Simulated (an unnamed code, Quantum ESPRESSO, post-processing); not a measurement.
# Gate doping of honeycomb AsSb, 1 layer, part 4 of 7

Aim: where the induced charge goes and how the bands change when honeycomb AsSb, 1 layer is doped by a gate.

Quantum ESPRESSO 7.5; plane-wave DFT, PBE, GBRV ultrasoft pseudopotentials; geometry by the unnamed code with PAW datasets.

So far. Step 3 (SCF with pw.x: neutral sheet, no gate): The run needed 16 iterations to bring the estimated error under 1e-07 Ry. Step 6 (Bands along a path: neutral sheet, no gate): Along this path the valence top lies at Γ and the conduction bottom between Γ and M.

## 7. Ground state: charge -0.0516 e against a gate

gate = .true. adds a charged plate at zgate that balances tot_charge; a barrier (block_1 to block_2, block_height) keeps the electrons off it, and dipfield leaves the far side free of field. Negative tot_charge adds electrons. The total energies that the log prints beside a gate are not used here.

g1.in

```
&control
  prefix = 'g1'
  outdir = './out'
  pseudo_dir = './pseudo'
  calculation = 'scf'
  tprnfor = .true.
  tefield = .true.
  dipfield = .true.
  gate = .true.
/
&system
  ibrav = 0
  nat = 2
  ntyp = 2
  ecutwfc = 40
  ecutrho = 200
  occupations = 'smearing'
  smearing = 'fd'
  degauss = 0.004
  edir = 3
  emaxpos = 0.234599
  eopreg = 0.01
  eamp = 0.0
  zgate = 0.246599
  block = .true.
  block_1 = 0.161565
  block_2 = 0.331633
  block_height = 2.0
  tot_charge = -0.0516
  nbnd = 16
/
&electrons
  conv_thr = 1e-07
  mixing_beta = 0.4
  electron_maxstep = 120
  mixing_mode = 'local-TF'
  startingpot = 'file'
/
ATOMIC_SPECIES
  Sb  121.7600  sb_pbe_v1.4.uspp.F.UPF
  As  74.9216  as_pbe_v1.uspp.F.UPF
CELL_PARAMETERS angstrom
  3.86416307856047 0.00000000000000 -0.00000000000000
  -1.93208153928023 3.34646339039925 0.00000000000000
  -0.00000000000000 0.00000000000000 23.52000000000000
ATOMIC_POSITIONS crystal
  Sb  0.666666666667 0.333333333333 0.467921245202
  As  0.333333333333 0.666666666667 0.532078754798
K_POINTS automatic
  12 12 1 0 0 0
```

Command:

```console
$ cp -r out/g0.save out/g1.save
$ OMP_NUM_THREADS=1 mpirun -n 4 pw.x -nk 4 -in g1.in > g1.out
```

What it wrote:

```text
[banner, memory and clock lines left out]
Program PWSCF v.7.5 starts
[citation notice left out]

[...]
Message from routine setup:
[...]
bravais-lattice index     =            0
     lattice parameter (alat)  =       7.3022  a.u.
     unit-cell volume          =    2052.4635 (a.u.)^3
     number of atoms/cell      =            2
     number of atomic types    =            2
     number of electrons       =        20.05
     number of Kohn-Sham states=           16
     kinetic-energy cutoff     =      40.0000  Ry
     charge density cutoff     =     200.0000  Ry
     scf convergence threshold =      1.0E-07
     mixing beta               =       0.4000
     number of iterations used =            8  local-TF  mixing
     Exchange-correlation= SLA  PW   PBE  PBE
                           (   1   4   3   4   0   0   0)

[...]
PseudoPot. # 1 for Sb read from file:
     ./pseudo/sb_pbe_v1.4.uspp.F.UPF
     Pseudo is Ultrasoft + core correction, Zval = 15.0
     Generated by new atomic code, or converted to UPF format
     Using radial grid of  891 points,  6 beta functions with:
                l(1) =   0
                l(2) =   0
                l(3) =   1
                l(4) =   1
                l(5) =   2
                l(6) =   2
     Q(r) pseudized with  8 coefficients,  rinner =    1.350   1.350   1.350
                                                       1.350   1.350

     PseudoPot. # 2 for As read from file:
     ./pseudo/as_pbe_v1.uspp.F.UPF
     Pseudo is Ultrasoft + core correction, Zval =  5.0
     Generated by new atomic code, or converted to UPF format
     Using radial grid of  875 points,  6 beta functions with:
                l(1) =   0
                l(2) =   0
                l(3) =   1
                l(4) =   1
                l(5) =   2
                l(6) =   2
     Q(r) pseudized with  8 coefficients,  rinner =    1.300   1.300   1.300
                                                       1.300   1.300

     atomic species   valence    mass     pseudopotential
     Sb               15.00   121.76000     Sb( 1.00)
     As                5.00    74.92160     As( 1.00)

      6 Sym. Ops. (no inversion) found

                                    s                        frac. trans.

      isym =  1     identity

 cryst.   s( 1) = (     1          0          0      )
                  (     0          1          0      )
                  (     0          0          1      )

 cart.    s( 1) = (  1.0000000 -0.0000000  0.0000000 )
                  (  0.0000000  1.0000000  0.0000000 )
                  (  0.0000000  0.0000000  1.0000000 )

      isym =  2     120 deg rotation - cryst. axis [0,0,1]

 cryst.   s( 2) = (     0          1          0      )
                  (    -1         -1          0      )
                  (     0          0          1      )

 cart.    s( 2) = ( -0.5000000 -0.8660254  0.0000000 )
                  (  0.8660254 -0.5000000  0.0000000 )
                  (  0.0000000  0.0000000  1.0000000 )

      isym =  3     120 deg rotation - cryst. axis [0,0,-1]

 cryst.   s( 3) = (    -1         -1          0      )
                  (     1          0          0      )
                  (     0          0          1      )

 cart.    s( 3) = ( -0.5000000  0.8660254  0.0000000 )
                  ( -0.8660254 -0.5000000  0.0000000 )
                  (  0.0000000  0.0000000  1.0000000 )

      isym =  4     inv. 180 deg rotation - cart. axis [1,0,0]

 cryst.   s( 4) = (    -1          0          0      )
                  (     1          1          0      )
                  (     0          0          1      )

 cart.    s( 4) = ( -1.0000000  0.0000000  0.0000000 )
                  (  0.0000000  1.0000000  0.0000000 )
                  (  0.0000000  0.0000000  1.0000000 )

      isym =  5     inv. 180 deg rotation - cryst. axis [0,1,0]

 cryst.   s( 5) = (     1          1          0      )
                  (     0         -1          0      )
                  (     0          0          1      )

 cart.    s( 5) = (  0.5000000  0.8660254  0.0000000 )
                  (  0.8660254 -0.5000000  0.0000000 )
                  (  0.0000000  0.0000000  1.0000000 )

      isym =  6     inv. 180 deg rotation - cryst. axis [1,1,0]

 cryst.   s( 6) = (     0         -1          0      )
                  (    -1          0          0      )
                  (     0          0          1      )

 cart.    s( 6) = (  0.5000000 -0.8660254  0.0000000 )
                  ( -0.8660254 -0.5000000  0.0000000 )
                  (  0.0000000  0.0000000  1.0000000 )

[...]
number of k points=    19  Fermi-Dirac smearing, width (Ry)=  0.0040
[...]
Dense  grid:    98313 G-vectors     FFT dimensions: (  36,  36, 216)

     Smooth grid:    70205 G-vectors     FFT dimensions: (  30,  30, 180)

     Adding charged plate to compensate the charge of the system - add_gatefield
     see PRB 89, 245406 (2014), works only for 2D systems perpendicular to z
                                i.e. 3rd lattice vector is (0,0,c)

        prefactor of the potential in [Ha a.u.]:    -0.007021
               position of the gate within cell:     0.24660
         ion-gate + gate-gate contribution to the total energy:    -2.244516
                         gate-gate contribution:     0.002684

[...]
Dipole               -0.3967 Ry au,         -1.0082 Debye
[...]
total energy              =    -227.30103524 Ry
     estimated scf accuracy    <       0.00019352 Ry

     iteration #  5     ecut=    40.00 Ry     beta= 0.40
[...]
[...]
------------------
[...]
negative rho (up, down):  4.596E-03 0.000E+00

[...]
Dipole               -0.3784 Ry au,         -0.9619 Debye
[...]
total energy              =    -227.30100183 Ry
     estimated scf accuracy    <       0.00011904 Ry

     iteration #  6     ecut=    40.00 Ry     beta= 0.40
[...]
[...]
------------------
[...]
negative rho (up, down):  4.033E-03 0.000E+00

[...]
Dipole               -0.3858 Ry au,         -0.9805 Debye
[...]
total energy              =    -227.30096322 Ry
     estimated scf accuracy    <       0.00008385 Ry

[...]
iteration # 10     ecut=    40.00 Ry     beta= 0.40
[...]
[...]
------------------
[...]
negative rho (up, down):  5.360E-04 0.000E+00

[...]
Dipole               -0.4394 Ry au,         -1.1168 Debye
[...]
total energy              =    -227.30087320 Ry
     estimated scf accuracy    <       0.00000164 Ry

     iteration # 11     ecut=    40.00 Ry     beta= 0.40
[...]
[...]
------------------
[...]
negative rho (up, down):  5.033E-04 0.000E+00

[...]
Dipole               -0.4394 Ry au,         -1.1169 Debye
[...]
total energy              =    -227.30087313 Ry
     estimated scf accuracy    <       0.00000058 Ry

     iteration # 12     ecut=    40.00 Ry     beta= 0.40
[...]
[...]
------------------
[...]
negative rho (up, down):  4.364E-04 0.000E+00

[...]
Dipole               -0.4399 Ry au,         -1.1182 Debye
[...]
total energy              =    -227.30087310 Ry
     estimated scf accuracy    <       0.00000022 Ry

     iteration # 13     ecut=    40.00 Ry     beta= 0.40
[...]
[...]
------------------
[...]
negative rho (up, down):  4.322E-04 0.000E+00

[...]
Dipole               -0.4401 Ry au,         -1.1187 Debye
[...]
End of self-consistent calculation

          k = 0.0000 0.0000 0.0000 (  8819 PWs)   bands (ev):

   -31.1597 -31.1597 -31.0908 -31.0908 -31.0728 -15.0066  -9.4205  -3.3028
    -2.7037  -2.7037  -0.9784   0.6051   0.6051   2.1580   2.6428   3.2871

     occupation numbers
     1.0000   1.0000   1.0000   1.0000   1.0000   1.0000   1.0000   1.0000
     1.0000   1.0000   0.0069   0.0000   0.0000   0.0000   0.0000   0.0000

          k = 0.0000 0.0962 0.0000 (  8851 PWs)   bands (ev):

   -31.1598 -31.1586 -31.0913 -31.0909 -31.0722 -14.9265  -9.4108  -3.4842
    -3.2565  -2.8778  -0.4054   0.4373   0.7716   2.2610   2.7392   3.3814

     occupation numbers
     1.0000   1.0000   1.0000   1.0000   1.0000   1.0000   1.0000   1.0000
     1.0000   1.0000   0.0000   0.0000   0.0000   0.0000   0.0000   0.0000

[...]
the Fermi energy is    -1.2492 ev

!    total energy              =    -227.30087313 Ry
     estimated scf accuracy    <          4.8E-09 Ry
     smearing contrib. (-TS)   =      -0.00039574 Ry
     internal energy E=F+TS    =    -227.30047739 Ry

     The total energy is F=E-TS. E is the sum of the following terms:
     one-electron contribution =    -708.15059470 Ry
     hartree contribution      =     357.40312628 Ry
     xc contribution           =     -75.53787257 Ry
     ewald contribution        =     201.22819407 Ry
     electric field correction =       0.00118594 Ry
     gate field correction     =      -2.24451641 Ry

     convergence has been achieved in  13 iterations

     negative rho (up, down):  4.322E-04 0.000E+00

     Forces acting on atoms (cartesian axes, Ry/au):

     atom    1 type  1   force =     0.00000000    0.00000000    0.00059855
     atom    2 type  2   force =     0.00000000   -0.00000000   -0.00059855
     The non-local contrib.  to forces
     atom    1 type  1   force =     0.00000000    0.00000000    0.54219392
     atom    2 type  2   force =     0.00000000    0.00000000    0.45552848
     The ionic contribution  to forces
     atom    1 type  1   force =    -0.00000000    0.00000000  -14.84075644
     atom    2 type  2   force =     0.00000000   -0.00000000   14.84075644
     The local contribution  to forces
     atom    1 type  1   force =    -0.00000000    0.00000000   14.10261530
     atom    2 type  2   force =     0.00000000   -0.00000000  -15.40151739
     The core correction contribution to forces
     atom    1 type  1   force =    -0.00000000    0.00000000   -0.00058369
     atom    2 type  2   force =    -0.00000000    0.00000000    0.04840173
     The Hubbard contrib.    to forces
     atom    1 type  1   force =     0.00000000    0.00000000    0.00000000
     atom    2 type  2   force =     0.00000000    0.00000000    0.00000000
     The SCF correction term to forces
     atom    1 type  1   force =     0.00000000    0.00000002   -0.00024669
     atom    2 type  2   force =    -0.00000000    0.00000001    0.00001960

     Gate contribution to forces:
     atom    1 type  1   force =     0.00000000    0.00000000    0.11739345
     atom    2 type  2   force =     0.00000000    0.00000000    0.03012233

     Total force =     0.000846     Total SCF correction =     0.000247
     SCF correction compared to forces is large: reduce conv_thr to get better values

[...]
```

Numbers from this step:

```
Fermi energy : -1.249 eV
```

The run needed 13 iterations to bring the estimated error under 1e-07 Ry.

## 8. Density by pp.x

g1.rho.in

```
&inputpp
  prefix = 'g1'
  outdir = './out'
  filplot = 'g1.rho.dat'
  plot_num = 0
/
```

Command:

```console
$ OMP_NUM_THREADS=1 mpirun -n 4 pp.x -in g1.rho.in > g1.rho.out
```

Read from the output:

| Quantity | Value |
| --- | --- |
| electrons by integration | 20.05 e |

The density integrates to 20.052 electrons, as the 20.05 of the input ask.

## 9. Electrostatic potential

The potential should show the barrier, the kink at the plate, the step of the dipole correction and a flat far side.

g1.pot.in

```
&inputpp
  prefix = 'g1'
  outdir = './out'
  filplot = 'g1.pot.dat'
  plot_num = 11
/
```

Command:

```console
$ OMP_NUM_THREADS=1 mpirun -n 4 pp.x -in g1.pot.in > g1.pot.out
```

What it wrote:

```text
[banner, memory and clock lines left out]
Program POST-PROC v.7.5 starts
[citation notice left out]

[...]
./out/g1.save/

[...]
negative rho (up, down):  4.322E-04 0.000E+00

     Adding external electric field

     Computed dipole along edir(3) :
        Dipole               -0.4401 Ry au,         -1.1187 Debye
        Dipole field         -0.0027 Ry au,

        Potential amp.        0.2371 Ry
        Total length         44.0019 bohr

     Calling punch_plot, plot_num =  11

     Adding external electric field

     Computed dipole along edir(3) :
        Dipole               -0.4401 Ry au,         -1.1187 Debye
        Dipole field         -0.0027 Ry au,

        Potential amp.        0.2371 Ry
        Total length         44.0019 bohr

     Writing data to file  g1.pot.dat
     Message from routine chdens:
     namelist plot not found or invalid, exiting
```

Electrostatic potential energy of an electron, with the sawtooth; zero at the Fermi level. Potential energy, planar mean against z:

| z (Å) | potential energy, planar mean (eV) |
| --- | --- |
| 0 | 3.89 |
| 1 | 3.89 |
| 2 | 3.89 |
| 3 | 3.89 |
| 4 | 27.0 |
| 5 | 31.1 |
| 6 | 28.0 |
| 7 | 28.7 |
| 8 | 2.21 |
| 9 | 2.69 |
| 10 | -0.131 |
| 11 | -13.0 |
| 12 | -0.735 |
| 13 | 3.82 |
| 14 | 3.27 |
| 15 | 3.85 |
| 16 | 3.89 |
| 17 | 3.89 |
| 18 | 3.89 |
| 19 | 3.89 |
| 20 | 3.89 |
| 21 | 3.89 |
| 22 | 3.89 |
| 23 | 3.89 |

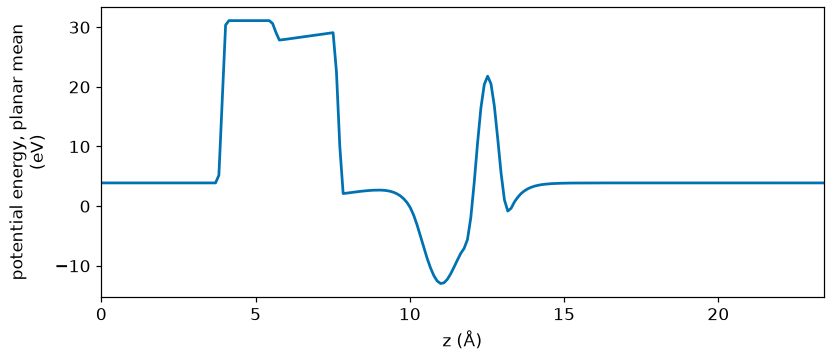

Potential energy, planar mean against z.

## 10. Induced charge

The planar mean by z:

| z (Å) | planar mean (e/Å³) |
| --- | --- |
| 2.5 | 0 |
| 5.0 | -3.7e-7 |
| 7.5 | -1.5e-4 |
| 10.0 | 0.00245 |
| 12.5 | -3.5e-4 |
| 15.0 | 2.0e-5 |
| 17.5 | 1.1e-7 |

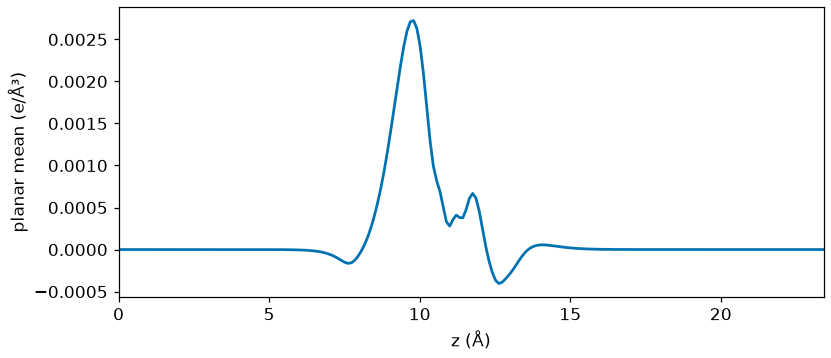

Planar mean against z.

Running integral, electrons below z against z:

| z (Å) | running integral, electrons below z (e/Å²) |
| --- | --- |
| 5 | -1.7e-7 |
| 6 | -2.1e-6 |
| 7 | -2.6e-5 |
| 8 | -1.4e-4 |
| 9 | 4.2e-4 |
| 10 | 0.00275 |
| 11 | 0.00374 |
| 12 | 0.00422 |
| 13 | 0.00399 |
| 14 | 0.00394 |
| 15 | 0.00398 |
| 16 | 0.00399 |
| 17 | 0.00399 |
| 18 | 0.00399 |
| 19 | 0.00399 |
| 20 | 0.00399 |
| 21 | 0.00399 |
| 22 | 0.00399 |
| 23 | 0.00399 |

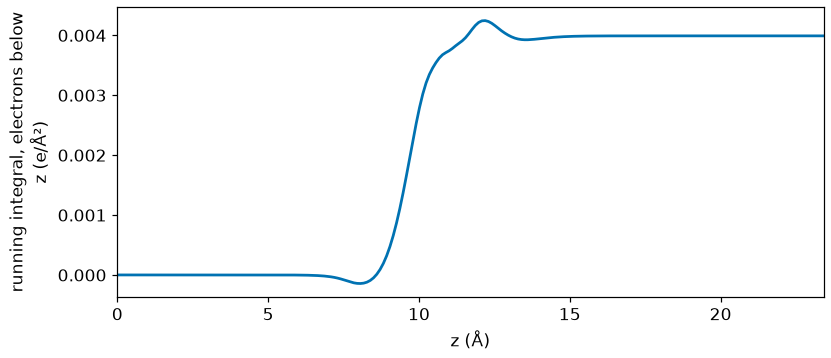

Running integral, electrons below z, plotted against z.

## 11. SCF with pw.x: charge 0.0516 e against a gate

g2.in, as its differences from the input of step 7:

```diff
@@ -1,3 +1,3 @@
 &control
-  prefix = 'g1'
+  prefix = 'g2'
   outdir = './out'
@@ -28,3 +28,3 @@
   block_height = 2.0
-  tot_charge = -0.0516
+  tot_charge = 0.0516
   nbnd = 16
```

Command:

```console
$ cp -r out/g1.save out/g2.save
$ OMP_NUM_THREADS=1 mpirun -n 4 pw.x -nk 4 -in g2.in > g2.out
```

What it wrote:

```text
[banner, memory and clock lines left out]
Program PWSCF v.7.5 starts
[...]
Message from routine setup:
[...]
number of electrons       =        19.95
     number of Kohn-Sham states=           16
     kinetic-energy cutoff     =      40.0000  Ry
     charge density cutoff     =     200.0000  Ry
[...]
number of k points=    19  Fermi-Dirac smearing, width (Ry)=  0.0040
[...]
Dense  grid:    98313 G-vectors     FFT dimensions: (  36,  36, 216)
[...]
The initial density is read from file :
[...]
negative rho (up, down):  4.300E-04 0.000E+00
[...]
Starting wfcs are   13 randomized atomic wfcs +    3 random wfcs
[...]
negative rho (up, down):  7.070E-04 0.000E+00
[...]
estimated scf accuracy    <       0.14838258 Ry
[...]
negative rho (up, down):  3.237E-03 0.000E+00
[...]
estimated scf accuracy    <       0.06629711 Ry
[...]
negative rho (up, down):  3.400E-03 0.000E+00
[...]
estimated scf accuracy    <       0.00479660 Ry
[...]
negative rho (up, down):  2.859E-03 0.000E+00
[...]
estimated scf accuracy    <       0.00109636 Ry
[...]
negative rho (up, down):  4.018E-04 0.000E+00
[...]
estimated scf accuracy    <       0.00082244 Ry
[...]
negative rho (up, down):  1.703E-04 0.000E+00
[...]
estimated scf accuracy    <       0.00055928 Ry
[...]
negative rho (up, down):  7.149E-04 0.000E+00
[...]
estimated scf accuracy    <       0.00050510 Ry
[...]
negative rho (up, down):  1.212E-03 0.000E+00
[...]
estimated scf accuracy    <       0.00023174 Ry
[...]
negative rho (up, down):  1.103E-03 0.000E+00
[...]
estimated scf accuracy    <       0.00023579 Ry
[...]
negative rho (up, down):  1.175E-03 0.000E+00
[...]
estimated scf accuracy    <       0.00007462 Ry
[...]
negative rho (up, down):  7.505E-04 0.000E+00
[...]
estimated scf accuracy    <       0.00001791 Ry
[...]
negative rho (up, down):  4.302E-04 0.000E+00
[...]
estimated scf accuracy    <       0.00000335 Ry
[...]
negative rho (up, down):  4.308E-04 0.000E+00
[...]
Total length         44.0019 bohr
[...]
estimated scf accuracy    <       0.00000138 Ry
[...]
negative rho (up, down):  4.410E-04 0.000E+00
[...]
Computed dipole along edir(3) :
[...]
Dipole                0.3104 Ry au,          0.7889 Debye
        Dipole field          0.0019 Ry au,
        Potential amp.       -0.1672 Ry
        Total length         44.0019 bohr
[...]
the Fermi energy is    -3.3271 ev
!    total energy              =    -223.10869570 Ry
     estimated scf accuracy    <       0.00000007 Ry
     smearing contrib. (-TS)   =      -0.00045819 Ry
     internal energy E=F+TS    =    -223.10823751 Ry
[...]
one-electron contribution =    -705.98396770 Ry
     hartree contribution      =     354.88361351 Ry
     xc contribution           =     -75.49191820 Ry
     ewald contribution        =     201.22819407 Ry
     electric field correction =       0.00058984 Ry
     gate field correction     =       2.25525098 Ry
     convergence has been achieved in  14 iterations
     negative rho (up, down):  4.410E-04 0.000E+00
[...]
Total force =     0.011666     Total SCF correction =     0.000494
[...]
```

Numbers from this step:

| Property | Result |
| --- | --- |
| Fermi energy | -3.327 eV |

(Continued in part 5 of 7.)

[Logs are printed without paths, hosts, clocks, repeated set-up lines and the standing remarks that a program may print on its own settings, such as how far it seeks lower states.]

[Hosts, paths, dates, database ids (printed as entryN), source tags and the programs' standing remarks are cut or masked in the printed files.]

[Maps of the electrostatic potential energy from the unnamed code leave out the sawtooth potential of an applied field or a dipole correction, so their vacuum need not be flat; planar profiles and work functions include it.]
